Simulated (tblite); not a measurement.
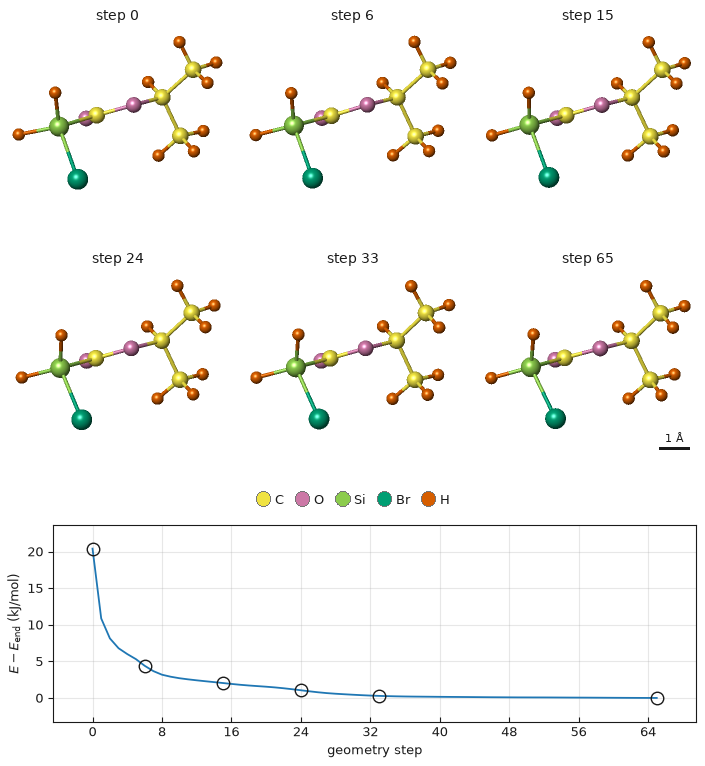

Frames of a relaxation of C$_{4}$H$_{9}$BrO$_{2}$Si, marked on the history of the run. The picture is a ball-and-stick view, seen at a tilt.

Computed with GFN2-xTB geometry optimisation, gas phase (tblite 0.8.0). 

**Describe the path.**

The energy falls by 20.4 kJ/mol in 65 geometry steps. The atom that moves furthest after the best rigid fit is the Br atom (0.31 Å). Largest moves by element: Br 0.31 Å, H 0.29 Å, C 0.16 Å, O 0.16 Å, Si 0.10 Å. Some distances before and after: H–Si 1.505 → 1.454 Å, C–O 1.366 → 1.327 Å, C–O 1.228 → 1.206 Å, C–H 1.105 → 1.086 Å. Among the angles between lasting bonds that change: H–Si–H 106.8° → 116.1°, O–C–Si 117.0° → 108.4°, O–C–Si 117.7° → 126.1°. From step 0 to 6: an H atom moves most (0.07 Å), energy −16.0 kJ/mol. From step 6 to 15: an H atom moves most (0.09 Å), energy −2.36 kJ/mol. From step 15 to 24: the Br atom moves most (0.10 Å), energy −0.99 kJ/mol. From step 24 to 33: an H atom moves most (0.10 Å), energy −0.77 kJ/mol. From step 33 to 65: H atoms move most (0.07 Å), energy −0.28 kJ/mol.

```json
{"step": "0", "E − E(0), kJ/mol": "0.00"}
{"step": "1", "E − E(0), kJ/mol": "-9.53"}
{"step": "2", "E − E(0), kJ/mol": "-12.26"}
{"step": "3", "E − E(0), kJ/mol": "-13.61"}
{"step": "4", "E − E(0), kJ/mol": "-14.40"}
{"step": "5", "E − E(0), kJ/mol": "-15.09"}
{"step": "6", "E − E(0), kJ/mol": "-15.99"}
{"step": "7", "E − E(0), kJ/mol": "-16.72"}
{"step": "8", "E − E(0), kJ/mol": "-17.22"}
{"step": "9", "E − E(0), kJ/mol": "-17.49"}
{"step": "10", "E − E(0), kJ/mol": "-17.70"}
{"step": "13", "E − E(0), kJ/mol": "-18.11"}
{"step": "16", "E − E(0), kJ/mol": "-18.48"}
{"step": "19", "E − E(0), kJ/mol": "-18.78"}
{"step": "22", "E − E(0), kJ/mol": "-19.07"}
{"step": "24", "E − E(0), kJ/mol": "-19.35"}
{"step": "27", "E − E(0), kJ/mol": "-19.74"}
{"step": "30", "E − E(0), kJ/mol": "-19.96"}
{"step": "33", "E − E(0), kJ/mol": "-20.11"}
{"step": "36", "E − E(0), kJ/mol": "-20.20"}
{"step": "39", "E − E(0), kJ/mol": "-20.23"}
{"step": "42", "E − E(0), kJ/mol": "-20.26"}
{"step": "45", "E − E(0), kJ/mol": "-20.29"}
{"step": "48", "E − E(0), kJ/mol": "-20.31"}
{"step": "51", "E − E(0), kJ/mol": "-20.33"}
{"step": "53", "E − E(0), kJ/mol": "-20.33"}
{"step": "56", "E − E(0), kJ/mol": "-20.35"}
{"step": "59", "E − E(0), kJ/mol": "-20.37"}
{"step": "62", "E − E(0), kJ/mol": "-20.38"}
{"step": "65", "E − E(0), kJ/mol": "-20.40"}
```

Timing: the GFN2-xTB geometry optimisation behind this (17 atoms in its input) took 0.87 s of wall time on one thread of Arm Neoverse N1, with a peak memory of 0.18 GiB. The host was shared, so the time is rough.
